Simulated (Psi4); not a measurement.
# UMP2.5/def2-SV(P) run of C3HCl (SMILES C#C[C]Cl)

What is the energy change on altering one bond length of C3HCl at UMP2.5/def2-SV(P)? The job is set up through a Python script.

Program for the calculation: Psi4 1.11.

6 further runs of the same task are left out: 1 that didn't finish, 5 set aside as unsound or not needed.

## (1) The molecule

C3HCl has 5 atoms, charge 0, and is taken as a triplet. SMILES: `C#C[C]Cl`. The shape is that of a GFN2-xTB optimisation.

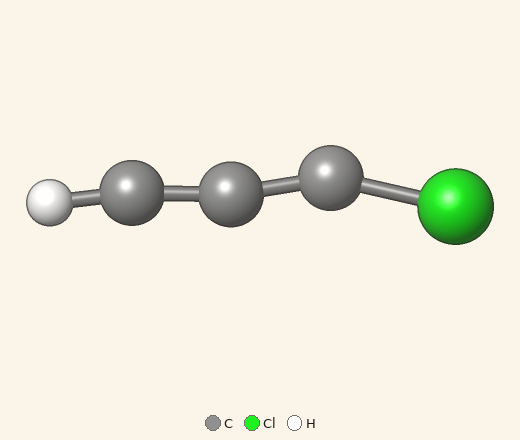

The structure, seen from a chosen angle (carbon grey, chlorine green, hydrogen white).

## (2) A single-point energy at UMP2.5/def2-SV(P)

Input file job.py:

```python
import psi4

psi4.set_memory('1600 MB')
psi4.set_num_threads(1)
psi4.set_output_file('output.dat', False)

geom = psi4.geometry("""
0 3
C      1.191050     0.599530     0.284180
C      0.099650     0.044090     0.025950
C     -0.951770    -0.679830    -0.070590
Cl    -2.415480    -1.112370    -0.628620
H      2.076540     1.148590     0.389080
""")

psi4.set_options({
    'basis': 'def2-SV(P)',
    'reference': 'uhf',
    'scf_type': 'pk',
    'mp_type': 'conv',
})

E, wfn = psi4.energy("mp2.5", molecule=geom, return_wfn=True)
print(f'total energy {E:.8f} hartree = {E * 27.211386:.5f} eV')
```

Command:

```
$ python job.py
```

output.dat:

```text
[...]
  Running in c1 symmetry.
[...]
  Nuclear repulsion =  110.089023552867218
[...]
  Multiplicity = 3
[...]
  Nalpha       = 19
  Nbeta        = 17
[...]
    Number of basis functions: 62
[...]
   @UHF iter   1:  -573.14443995084378   -5.00144e-01   6.11397e-03 ADIIS/DIIS
[...]
   @UHF iter  16:  -573.29909462695059   -4.77485e-12   8.86737e-09 DIIS
[...]
   @S^2 Observed:                2.369996003E+00
[...]
    Orbital Energies [Eh]
    ---------------------
    Alpha Occupied:
       1A   -104.840112     2A    -11.314359     3A    -11.270902
       4A    -11.245426     5A    -10.602862     6A     -8.076938
       7A     -8.075695     8A     -8.074815     9A     -1.208051
      10A     -1.066313    11A     -0.957113    12A     -0.738900
      13A     -0.683840    14A     -0.589719    15A     -0.587851
      16A     -0.480320    17A     -0.476509    18A     -0.368220
      19A     -0.353359
    Alpha Virtual:
      20A      0.180103    21A      0.206621    22A      0.258353
      23A      0.296585    24A      0.346107    25A      0.410700
[...]
  @UHF Final Energy:  -573.29909462695059
   => Energetics <=
    Nuclear Repulsion Energy =            110.0890235528672179
    One-Electron Energy =               -1005.9517493908049346
    Two-Electron Energy =                 322.5636312109870687
    Total Energy =                       -573.2990946269505912
  UHF NO Occupations:
  HONO-2 :   17  A 1.9049870
  HONO-1 :   18  A 1.0000000
[...]
 Multipole Moments:
 ------------------------------------------------------------------------------------
     Multipole            Electronic (a.u.)      Nuclear  (a.u.)        Total (a.u.)
 ------------------------------------------------------------------------------------
 L = 1.  Multiply by 2.5417464519 to convert [e a0] to [Debye]
 Dipole X            :         -3.9109698            4.1818776            0.2709078
 Dipole Y            :         -1.8788198            2.1067561            0.2279363
 Dipole Z            :         -0.9594759            0.9459401           -0.0135358
 Magnitude           :                                                    0.3543010
[...]
	SCS-MP2 Total Energy (a.u.)        :  -573.72216268793738
	SOS-MP2 Total Energy (a.u.)        :  -573.71200520392802
	SCSN-MP2 Total Energy (a.u.)       :  -573.52043136147734
[...]
	SOS-PI-MP2 Total Energy (a.u.)     :  -573.74376755600315
[...]
	MP2 Total Energy (a.u.)            :  -573.74247765595624
[...]
```

On the terminal:

```text
total energy -573.75756029 hartree = -15612.73844 eV
```

Wall time 3.6 s (1 thread of Intel Xeon 6975P-C (Granite Rapids), shared host); peak memory 0.28 GiB.

## (3) The distorted shape

Input file c3hcl.xyz:

```xyz
5
C3HCl
C      1.081923     0.543993     0.258360
C      0.099650     0.044090     0.025950
C     -0.951770    -0.679830    -0.070590
Cl    -2.415480    -1.112370    -0.628620
H      1.967413     1.093053     0.363260
```

Input file job.py:

```python
import psi4

psi4.set_memory('1600 MB')
psi4.set_num_threads(1)
psi4.core.set_output_file('c3hcl.out', False)

with open('c3hcl.xyz') as f:
    atoms = ''.join(f.readlines()[2:])
mol = psi4.geometry('0 3\n' + atoms + '')

psi4.set_options({
    'basis': 'def2-SV(P)',
    'reference': 'uhf',
    'scf_type': 'pk',
    'mp_type': 'conv',
})

e_tot, wfn = psi4.energy("mp2.5", return_wfn=True)
print(f'total energy {e_tot:.8f} hartree = {e_tot * 27.211386:.5f} eV')
```

Command:

```
$ python job.py
```

c3hcl.out:

```text
[...]
  Running in c1 symmetry.
[...]
  Nuclear repulsion =  112.743859165064137
[...]
  Multiplicity = 3
[...]
  Nalpha       = 19
  Nbeta        = 17
[...]
    Number of basis functions: 62
[...]
   @UHF iter   1:  -573.08866322051517   -2.59258e-01   7.20614e-03 ADIIS/DIIS
[...]
   @UHF iter  17:  -573.26429059605448   -1.36424e-12   6.93250e-09 DIIS
[...]
   @S^2 Observed:                2.206059688E+00
[...]
    Orbital Energies [Eh]
    ---------------------
    Alpha Occupied:
       1A   -104.838678     2A    -11.310494     3A    -11.241686
       4A    -11.223901     5A    -10.601376     6A     -8.075500
       7A     -8.074407     8A     -8.073271     9A     -1.209547
      10A     -1.092075    11A     -0.959776    12A     -0.737319
      13A     -0.686855    14A     -0.599474    15A     -0.596417
      16A     -0.492407    17A     -0.487678    18A     -0.363128
      19A     -0.346518
    Alpha Virtual:
      20A      0.191430    21A      0.214840    22A      0.281420
      23A      0.304930    24A      0.352001    25A      0.410595
[...]
  @UHF Final Energy:  -573.26429059605448
   => Energetics <=
    Nuclear Repulsion Energy =            112.7438591650641371
    One-Electron Energy =               -1011.2053987246274573
    Two-Electron Energy =                 325.1972489635087982
    Total Energy =                       -573.2642905960544795
  UHF NO Occupations:
  HONO-2 :   17  A 1.9524183
  HONO-1 :   18  A 1.0000000
[...]
 Multipole Moments:
 ------------------------------------------------------------------------------------
     Multipole            Electronic (a.u.)      Nuclear  (a.u.)        Total (a.u.)
 ------------------------------------------------------------------------------------
 L = 1.  Multiply by 2.5417464519 to convert [e a0] to [Debye]
 Dipole X            :         -3.8261329            4.0800089            0.2538761
 Dipole Y            :         -1.8340526            2.0549131            0.2208604
 Dipole Z            :         -0.9403192            0.9218375           -0.0184817
 Magnitude           :                                                    0.3370074
[...]
	SCS-MP2 Total Energy (a.u.)        :  -573.69443767260827
	SOS-MP2 Total Energy (a.u.)        :  -573.68463608841330
	SCSN-MP2 Total Energy (a.u.)       :  -573.48676789903925
[...]
	SOS-PI-MP2 Total Energy (a.u.)     :  -573.71697035705620
[...]
	MP2 Total Energy (a.u.)            :  -573.71404084099845
[...]
```

The script printed:

```text
total energy -573.72837852 hartree = -15611.94437 eV
```

It took 3.6 s on 1 thread of Intel Xeon 6975P-C (Granite Rapids), shared host; peak memory 0.28 GiB.

## (4) Summary of results

Level: UMP2.5/def2-SV(P).

| quantity | value |
| --- | --- |
| first shape: total energy | -573.75756 Eh |
| first shape: HOMO energy (Hartree–Fock orbitals) (highest over α and β) | -9.62 eV |
| first shape: LUMO energy (Hartree–Fock orbitals) (lowest over α and β) | 2.64 eV |
| first shape: correlation energy | -458.5 mEh |
| first shape: ⟨S²⟩ of the reference determinant | 2.370 |
| distorted shape: total energy | -573.72838 Eh |
| distorted shape: HOMO energy (Hartree–Fock orbitals) (highest over α and β) | -9.43 eV |
| distorted shape: LUMO energy (Hartree–Fock orbitals) (lowest over α and β) | 2.69 eV |
| distorted shape: correlation energy | -464.1 mEh |
| distorted shape: ⟨S²⟩ of the reference determinant | 2.206 |
| energy change with the C1–C2 bond shortened from 1.252 to 1.126 Å | 0.794 eV |

What this shows: With the C1–C2 bond shortened from 1.252 to 1.126 Å the energy rises by 0.79 eV (18.3 kcal/mol). The first shape isn't relaxed at this level, so the change isn't measured from a minimum. ⟨S²⟩ (first shape) is 2.37 where a pure triplet has 2.00: the reference is spin-contaminated. ⟨S²⟩ (distorted shape) is 2.21 where a pure triplet has 2.00: the reference is spin-contaminated.
